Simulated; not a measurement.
# Na2ZrS3: a trial structure relaxed, part 2 of 4

Aim: relax a trial structure of Na2ZrS3 and see where it ends.

DFT PBE, scalar-relativistic, plane waves, PAW. Earlier steps stand in the parts before.

## (4) Full relaxation

The input, input.yaml:

```yaml
crystal:
  lattice:
    - [5.78778271, 0.0, 0.0]
    - [-2.89389136, 5.01236686, 0.0]
    - [0.0, 0.0, 4.50161883]
  atoms:
    - { symbol: Na, position: [0.33333333, 0.66666667, 0.0] }
    - { symbol: Na, position: [0.66666667, 0.33333333, 0.0] }
    - { symbol: Zr, position: [0.0, 0.0, 0.0], spin: 1.84 }
    - { symbol: S, position: [0.5, 0.0, 0.5], spin: -0.15 }
    - { symbol: S, position: [0.5, 0.5, 0.5], spin: -0.15 }
    - { symbol: S, position: [0.0, 0.5, 0.5], spin: -0.15 }
basis:
  ecutwfc: 420
kpoints:
  mp_grid: { grid: [6, 6, 8] }
hamiltonian:
  xc: pbe
scf:
  occupations: { method: gaussian, width: 0.1 }
output:
  forces: true
  stress: true
  eigenvalues: true
  populations: true
  write_density: true
  write_potential: true
  elf: true
  volumetric_format: npy
magnetization:
  spin_polarized: true
relax:
  adjacent_minimum: "off"
  f_tol: 0.01
  max_steps: 80
  cell: { stress_tol: 0.05 }
```

The run is started by

```sh
$ dft run input.yaml --threads 1 --pin off --max-ram 2048MiB --backend cpu --events-out ev --progress --plain --runs-dir out
```

Output:

```text
Warning: RAYON_NUM_THREADS=1 ignored (pool sized by the plan → 1); use --threads N
Engine: dft, x86_64-unknown-linux-gnu
Pseudopotentials: kind: paw
Pseudopotential: Na, paw, valence charge 9, recommended cutoff 420 eV (normal), Na.paw
Pseudopotential: Zr, paw, valence charge 12, recommended cutoff 420 eV (normal), Zr.paw
Pseudopotential: S, paw, valence charge 6, recommended cutoff 420 eV (normal), S.paw
Functional definition: PBE
  parameter kappa = 0.804
  parameter beta = 0.06672455060314922
  exchange = pbe_x(kappa = kappa, mu = beta*pi^2/3)
  correlation = pbe_c(beta = beta)
Crystal: 6 atoms, lattice volume = 130.594 Å³
Basis set: ecut = 420 eV, 2595 PW (Γ), exchange–correlation on 80×80×64 points (8 copies of the dense FFT grid, shifted against one another)
Bands: 32, of which v1, the nominal top of the filled ones, is band 24 counted from 1 (23 counted from 0)
Symmetry: 24 space group operations
Space group: P6/mmm (ITA 191), of the structure as read, at distance tolerance 5.1e-5 Å
Magnetic group: BNS 191.233 (UNI 1463), of the structure as read, at distance tolerance 5.1e-5 Å
k-points: 35 of 288
Non-local potential: Na, projectors of the file, l = 0: 3, l = 1: 2, l = 2: 1
Non-local potential: Zr, projectors of the file, l = 0: 3, l = 1: 2, l = 2: 2, l = 3: 2
Non-local potential: S, projectors of the file, l = 0: 2, l = 1: 2, l = 2: 2
PAW form: soft (Blöchl's): semilocal exchange-correlation on the pseudo side does not see the compensation charge
PAW one-centre angular grid: Na, 110 points (default); XC on 64 Gauss nodes
PAW one-centre angular grid: Zr, 590 points (default); XC on 64 Gauss nodes
PAW one-centre angular grid: S, 110 points (default); XC on 64 Gauss nodes
Initial density: superposition of atomic densities (chi_scale 0.1, normalization cell, long waves kept (reshape's long-wave potential 0.01 eV rms))
Starting moments: Σ|m| = 2.29 μB on 4 of 6 sites
Initial wavefunctions: pseudopotential atomic-orbital guess
Functional: x = pbe(κ = 0.804, μ = 0.2195149727645171), c = pbe(β = 0.06672455060314922)
SCF iter   1: F=—  HF=-9862.681890 eV  |F-HF|=—  |Δ(HF+E_count)|=         —  Δρ=2.98e-2 (↑2.98e-2 ↓2.70e-2)  dr2=7.68e0  dr2_m=4.08e-2  M=1.929 μB ∫|m|=2.273 μB  β_m=0.30  ethr=3.10e-3  ⟨swp⟩=5.8  Hψ=8865  notcnv=0
Mixer restart at iter 1: flushing history
preconditioner: auto → Kerker (q_TF=auto, 2.309 Å⁻¹)  [metal: Δε(μ)=0.014 eV  Ē_g=6.352 eV  σ=0.100 eV  W_gap=0.08  n_scr=26 (ndim 8)  ℏωp=15.9 eV  f_vac=0.000  D(μ)=6.17/eV (n_scr^D=58)]
spin=Collinear: Kerker preconditioning applied to the charge; magnetization (m = ρ↑ − ρ↓) channel mixes plain (no charge-response kernel on spin).
SCF iter   2: F=—  HF=-9862.012781 eV  |F-HF|=—  |Δ(HF+E_count)|=   6.69e-1  Δρ=2.12e-2 (↑2.12e-2 ↓1.80e-2)  dr2=4.03e0  dr2_m=3.58e-2  M=2.163 μB ∫|m|=2.436 μB  β_m=0.63  ethr=3.10e-3  ⟨swp⟩=2.9  Hψ=4364  notcnv=0  defer=103
SCF iter   3: F=—  HF=-9861.090350 eV  |F-HF|=—  |Δ(HF+E_count)|=   9.22e-1  Δρ=5.39e-3 (↑5.39e-3 ↓4.24e-3)  dr2=2.13e-1  dr2_m=6.14e-3  M=2.435 μB ∫|m|=2.739 μB  β_m=0.78  ethr=3.10e-3  ⟨swp⟩=3.0  Hψ=4580  notcnv=0  defer=103
SCF iter   4: F=—  HF=-9861.335911 eV  |F-HF|=—  |Δ(HF+E_count)|=         —  Δρ=3.43e-3 (↑3.43e-3 ↓3.27e-3)  dr2=1.83e-1  dr2_m=1.99e-3  M=2.260 μB ∫|m|=2.709 μB  β_m=0.78  ethr=4.45e-4  ⟨swp⟩=2.6  Hψ=3993  notcnv=0  defer=92
Mixer restart at iter 4: flushing history
SCF iter   5: F=—  HF=-9861.344259 eV  |F-HF|=—  |Δ(HF+E_count)|=   8.35e-3  Δρ=2.04e-3 (↑1.76e-3 ↓2.04e-3)  dr2=7.21e-2  dr2_m=5.51e-4  M=2.258 μB ∫|m|=2.741 μB  β_m=0.89  ethr=3.81e-4  ⟨swp⟩=2.0  Hψ=2751  notcnv=0  defer=92
SCF iter   6: F=—  HF=-9861.322168 eV  |F-HF|=—  |Δ(HF+E_count)|=   2.21e-2  Δρ=2.25e-3 (↑2.25e-3 ↓1.13e-3)  dr2=2.16e-2  dr2_m=1.39e-3  M=2.341 μB ∫|m|=2.851 μB  β_m=0.94  ethr=1.50e-4  ⟨swp⟩=2.1  Hψ=3338  notcnv=0  defer=91
SCF iter   7: F=—  HF=-9861.333558 eV  |F-HF|=—  |Δ(HF+E_count)|=   1.14e-2  Δρ=7.61e-4 (↑7.61e-4 ↓5.13e-4)  dr2=3.78e-3  dr2_m=8.61e-5  M=2.346 μB ∫|m|=2.856 μB  β_m=0.97  ethr=4.51e-5  ⟨swp⟩=2.6  Hψ=3998  notcnv=0  defer=87
SCF iter   8: F=—  HF=-9861.333430 eV  |F-HF|=—  |Δ(HF+E_count)|=   1.28e-4  Δρ=4.10e-4 (↑4.10e-4 ↓3.78e-4)  dr2=9.64e-4  dr2_m=2.79e-5  M=2.337 μB ∫|m|=2.856 μB  β_m=0.91  ethr=7.87e-6  ⟨swp⟩=2.0  Hψ=3887  notcnv=0  defer=87
SCF iter   9: F=—  HF=-9861.333457 eV  |F-HF|=—  |Δ(HF+E_count)|=   2.69e-5  Δρ=1.21e-4 (↑1.21e-4 ↓1.20e-4)  dr2=8.39e-5  dr2_m=2.29e-6  M=2.341 μB ∫|m|=2.864 μB  β_m=0.95  ethr=2.01e-6  ⟨swp⟩=2.7  Hψ=3887  notcnv=0  defer=87
SCF iter  10: F=—  HF=-9861.333464 eV  |F-HF|=—  |Δ(HF+E_count)|=   7.10e-6  Δρ=4.37e-5 (↑4.37e-5 ↓3.73e-5)  dr2=1.44e-5  dr2_m=4.04e-7  M=2.341 μB ∫|m|=2.867 μB  β_m=0.98  ethr=1.75e-7  ⟨swp⟩=2.8  Hψ=3932  notcnv=0  defer=87
SCF iter  11: F=—  HF=-9861.333466 eV  |F-HF|=—  |Δ(HF+E_count)|=   1.65e-6  Δρ=5.56e-6 (↑5.56e-6 ↓4.15e-6)  dr2=1.39e-7  dr2_m=8.62e-9  M=2.342 μB ∫|m|=2.869 μB  β_m=0.99  ethr=3.00e-8  ⟨swp⟩=2.3  Hψ=3162  notcnv=0  defer=87
SCF iter  12: F=—  HF=-9861.333466 eV  |F-HF|=—  |Δ(HF+E_count)|=   4.71e-8  Δρ=9.94e-7 (↑9.94e-7 ↓8.15e-7)  dr2=3.06e-9  dr2_m=2.57e-10  M=2.342 μB ∫|m|=2.869 μB  β_m=0.99  ethr=2.90e-10  ⟨swp⟩=2.6  Hψ=3750  notcnv=0  defer=87
SCF iter  13: F=-9861.333466 eV  HF=-9861.333466 eV  |F-HF|=4.97e-10  |Δ(HF+E_count)|=   2.56e-9  Δρ=4.27e-7 (↑4.27e-7 ↓1.73e-7)  dr2=7.44e-10  dr2_m=5.68e-11  M=2.342 μB ∫|m|=2.869 μB  ethr=6.37e-12  ⟨swp⟩=8.9  Hψ=13379  notcnv=0
SCF 1 converged in 13 iterations: F = -9861.333466 eV  dr2 = 7.44e-10
relax step   1: F+E_penalty+E_count = -9861.33346570 eV  Δ(F+E_penalty+E_count) = +0.000e0 eV  max|allowed force component| = 1.619e-17 eV/Å  Δτ_max = 0.0000 Å  P = -1.934 GPa  Ω = 130.594 Å³  (13 SCF iters, dr2 threshold 1.00e-7 eV, accepted)
[... from here on, the SCF cycles and remarks between the steps are left out ...]
relax step   2: F+E_penalty+E_count = -9861.63968279 eV  Δ(F+E_penalty+E_count) = -3.062e-1 eV  max|allowed force component| = 1.349e-17 eV/Å  Δτ_max = 0.0000 Å  P = -1.139 GPa  Ω = 127.427 Å³  energy of the carried Pulay correction = +1.442e-4 eV  (11 SCF iters, dr2 threshold 6.00e-7 eV, accepted)
relax step   3: F+E_penalty+E_count = -9861.82749016 eV  Δ(F+E_penalty+E_count) = -1.878e-1 eV  max|allowed force component| = 1.388e-17 eV/Å  Δτ_max = 0.0000 Å  P = +0.121 GPa  Ω = 124.061 Å³  energy of the carried Pulay correction = +3.017e-4 eV  (9 SCF iters, dr2 threshold 6.00e-7 eV, accepted)
relax step   4: F+E_penalty+E_count = -9861.86856723 eV  Δ(F+E_penalty+E_count) = -4.108e-2 eV  max|allowed force component| = 1.812e-17 eV/Å  Δτ_max = 0.0000 Å  P = -0.224 GPa  Ω = 126.294 Å³  energy of the carried Pulay correction = +1.903e-4 eV  (10 SCF iters, dr2 threshold 6.00e-7 eV, accepted)
relax step   5: F+E_penalty+E_count = -9861.87359448 eV  Δ(F+E_penalty+E_count) = -5.027e-3 eV  max|allowed force component| = 1.388e-17 eV/Å  Δτ_max = 0.0000 Å  P = +0.014 GPa  Ω = 125.242 Å³  energy of the carried Pulay correction = +2.417e-4 eV  (8 SCF iters, dr2 threshold 6.00e-7 eV, accepted)
relax step   6: F+E_penalty+E_count = -9861.87356194 eV  Δ(F+E_penalty+E_count) = +3.254e-5 eV  max|allowed force component| = 6.553e-18 eV/Å  Δτ_max = 0.0000 Å  P = +0.019 GPa  Ω = 125.242 Å³  stress off target by 5.10e-2 GPa  SCF on the basis re-selected at this cell (its energy is not comparable with the rows above)  (10 SCF iters)
relax step   7: F+E_penalty+E_count = -9861.87360292 eV  Δ(F+E_penalty+E_count) = -4.098e-5 eV  max|allowed force component| = 8.481e-18 eV/Å  Δτ_max = 0.0000 Å  P = +0.002 GPa  Ω = 125.320 Å³  energy of the carried Pulay correction = -3.583e-6 eV  (7 SCF iters, dr2 threshold 6.51e-9 eV, accepted)
relax step   8: F+E_penalty+E_count = -9861.87360540 eV  Δ(F+E_penalty+E_count) = -2.483e-6 eV  max|allowed force component| = 9.252e-18 eV/Å  Δτ_max = 0.0000 Å  P = +0.002 GPa  Ω = 125.320 Å³  stress off target by 3.47e-3 GPa  SCF on the basis re-selected at this cell (its energy is not comparable with the rows above)  (6 SCF iters)
basis re-selected at this cell: Δ(F+E_penalty+E_count) = -2.483e-6 eV, ΔP = +0.000 GPa vs the last step (what re-selecting the basis moved, of the pressure what is left beyond the Pulay correction that the steps carried, after the strain that the cell walked since its last selection, with what the two solves' SCF thresholds leave and, on support functions, any second-order correction that the steps lacked; it is no measure of the basis error at this ecutwfc). This SCF's stress stands 3.47e-3 GPa from its target on what of the cell is left free (relax.cell.stress_tol is 5.00e-2 GPa) and its largest allowed force component is 9.25e-18 eV/Å (relax.f_tol is 1.00e-2 eV/Å): within both
SCF converged after 6 iterations
Magnetization: 2.1546 μB (25.0773 up, 22.9227 down)
Absolute magnetization: 2.5285 μB (∫|ρ↑−ρ↓|, with the PAW one-centre terms)
Spin contamination: 0.1107 ħ² per cell (⟨S²⟩ above its minimum at these occupations)
Per-site moments (μB) at R_I (Å): [(0.009107054707098612, 1.0855129840163888), (0.009107054707098454, 1.0855129840163886), (1.563141815286954, 1.4458612594825522), (0.0066068663317993695, 1.0855129840163888), (0.006606866331799475, 1.0855129840163886), (0.006606866331799652, 1.0855129840163888)]
Free energy (F): -9861.873605 eV
Harris-Foulkes:  -9861.873605 eV  (|F-HF|=2.18e-11)
Internal energy: -9861.849336 eV  (E = F + TS)
E sigma→0 (E₀):  -9861.861471 eV
Entropy (-TS):   -0.024269 eV (-4.045 meV/atom)
Fermi energy:    7.009419 eV
--- Per-component energies (eV) ---
  E_band       = -534.596105
  E_kinetic    = 887.347466
  E_local      = -3650.126372  (includes V_loc(G=0)·N_el)
  E_nonlocal   = 400.866222
  E_hartree    = 1275.003043
  E_xc         = -527.204194
  E_vxc        = -548.439906  (∫ρ·V_xc dr)
  E_paw        = -5281.219000  (= ΣΔE_a)
  E_vpaw       = -174.249580  (= ΣTr[D̂ρ^β])
  E_aug_tail   = -0.000043  (compensation charges beyond the density's cutoff)
  E_ewald      = -2966.516457
  E_smearing   = -0.024269  (= −TS)
  E_closure    = -0.000000  (closes the sum)
  Σ components = -9861.873605   (vs F -9861.873605, Δ=0.00e0)
--- Forces (eV/Å), atoms counted from 1 ---
  atom   1  Na    -0.00000000    -0.00000000     0.00000000
  atom   2  Na     0.00000000     0.00000000     0.00000000
  atom   3  Zr    -0.00000000    -0.00000000     0.00000000
  atom   4  S      0.00000000    -0.00000000     0.00000000
  atom   5  S      0.00000000    -0.00000000     0.00000000
  atom   6  S      0.00000000     0.00000000     0.00000000
  max |Σ_I F_I| component: 1.53e-29 eV/Å
--- Stress (GPa, compression-positive) ---
        0.003475       0.000000       0.000000
        0.000000       0.003475       0.000000
        0.000000       0.000000      -0.000901
  P = ⅓ Tr σ = 0.0020 GPa (0.020 kbar)
--- Band table (eV; the first three rows and the last of 70) ---
  k-point 0 ↑: bands = ["-44.1081", "-44.1052", "-43.7977", "-21.8421", "-21.8421", "-21.7862", "-16.0921", "-16.0921", "-16.0517", "-16.0517", "-16.0401", "-16.0270", "-6.5208", "-4.6237", "-4.6237", "1.5399", "2.9364", "2.9364", "4.4641", "5.0947", "5.6861", "5.6861", "6.2830", "6.7764", "6.7764", "7.0805", "7.4255", "7.4255", "7.6200", "7.6200", "12.2858", "13.0247"]
[... 3 lines left out ...]
--- Relaxed structure (6 steps of the walk, 6 accepted, 2 SCFs on fresh bases) ---
  F+E_penalty+E_count = -9861.87360540 eV   max|allowed force component| = 9.252e-18 eV/Å   (the final SCF, on the basis selected at the relaxed cell)
  cell:  # Å, volume = 125.3196 Å³
    - [6.071042817258931, 3.0280319705226055e-9, 0.0]
    - [-3.0355214112518185, 5.257677305695267, 0.0]
    - [0.0, 0.0, 3.9261045566787396]
  atoms:
    - { symbol: Na, position: [0.33333333333333326, 0.6666666666666665, 0.0] }
    - { symbol: Na, position: [0.6666666666666665, 0.33333333333333326, 0.0] }
    - { symbol: Zr, position: [6.150731278004069e-35, -3.5738583285498303e-35, 0.0] }
    - { symbol: S, position: [0.5, 0.0, 0.4999999999999999] }
    - { symbol: S, position: [0.5, 0.49999999999999983, 0.4999999999999999] }
    - { symbol: S, position: [-5.551115123125783e-17, 0.49999999999999994, 0.4999999999999999] }
--- Löwdin populations: 6 sites ---
  site symbol       q [e]    m [muB]
     0     Na      8.3917     0.0105
     1     Na      8.3917     0.0105
     2     Zr     11.2825     2.0788
     3      S      6.5672     0.0010
     4      S      6.5672     0.0010
     5      S      6.5672     0.0010
  spilling = 0.004845 (of n_electrons = 48.000000)
```

It took 77 s on 1 thread of Intel Xeon 6975P-C (Granite Rapids), shared host; peak memory 0.62 GiB.

The steps of the relaxation:

| step | E - E(step 1) (eV/cell) | largest force component (eV/Å) | pressure (GPa) | volume (Å³) |
| --- | --- | --- | --- | --- |
| 1 | 0.0000 | 0.0000 | -1.93 | 130.59 |
| 2 | -0.3062 | 0.0000 | -1.14 | 127.43 |
| 3 | -0.4940 | 0.0000 | 0.12 | 124.06 |
| 4 | -0.5351 | 0.0000 | -0.22 | 126.29 |
| 5 | -0.5401 | 0.0000 | 0.01 | 125.24 |
| 6 | -0.5401 | 0.0000 | 0.02 | 125.24 |
| 7 | -0.5401 | 0.0000 | 0.00 | 125.32 |
| 8 | -0.5401 | 0.0000 | 0.00 | 125.32 |

Step 1 is the start. Steps 6, 8 each repeat the geometry before them on a plane-wave basis chosen anew, so the energy can jump there without any move.

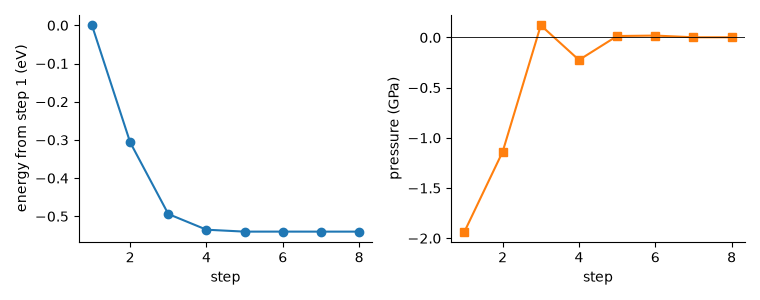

Energy and pressure along the relaxation.

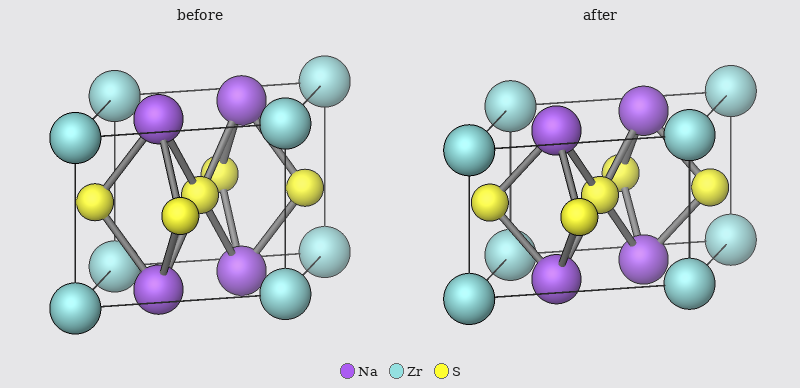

The structure before (left) and after (right) the relaxation, drawn at the same scale.

|  | before | after | change |
| --- | --- | --- | --- |
| a (Å) | 5.788 | 6.071 | +4.9 % |
| b (Å) | 5.788 | 6.071 | +4.9 % |
| c (Å) | 4.502 | 3.926 | -12.8 % |
| volume (Å³/atom) | 21.77 | 20.89 | -4.0 % |
| shortest distance (Å) | 2.803 | 2.632 | -6.1 % |
| space group (0.01 Å) | P6/mmm | P6/mmm | same |

The run keeps the 24 symmetry operations of the start, so it could not have lowered the symmetry.

By site:

```
atom  moment in the atom's sphere (μB)  Löwdin electrons
 Na1                              0.01              8.39
 Na2                              0.01              8.39
 Zr3                              1.56             11.28
  S4                              0.01              6.57
  S5                              0.01              6.57
  S6                              0.01              6.57
```

The Löwdin counts miss 0.23 of the 48 electrons, which the atomic orbitals do not span, so they are no charges.

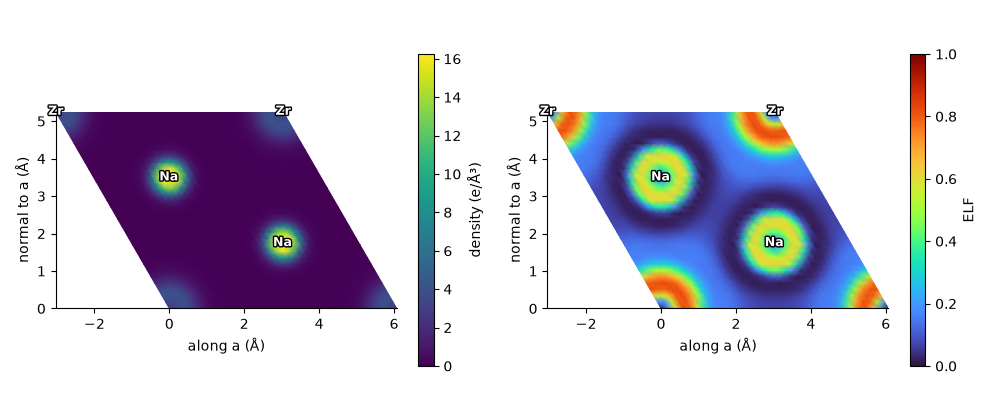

Density (left) and ELF (right) in a lattice plane of the grid's cell (edges 6.07 and 6.07 Å, at 0.000 of the third edge), which holds Na and Zr. Only atoms in the plane are labelled; the density scale stops at 16.25 e/Å³. Both are smooth fields of the valence electrons: close to the nuclei they are not physical.

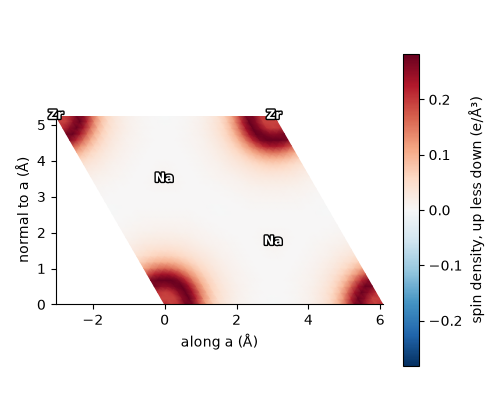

Spin density in a lattice plane of the grid's cell (edges 6.07 and 6.07 Å, at 0.000 of the third edge), which holds Na and Zr.

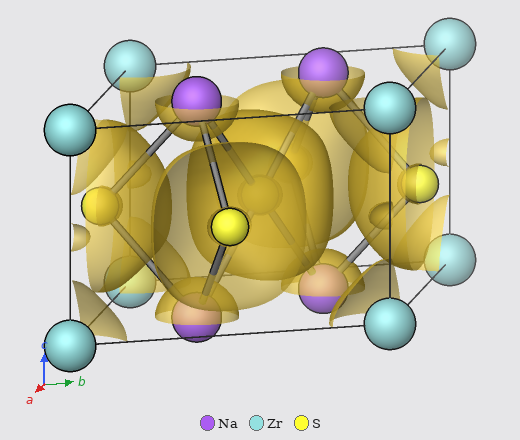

Surface of ELF = 0.42, drawn in one cell.

Outside the cores ELF peaks at 0.90 beside S, off the lines to its neighbours, 0.8 Å from S; 0.48 between the atoms, 2.0 Å from Zr.

[end of part 2 of 4]
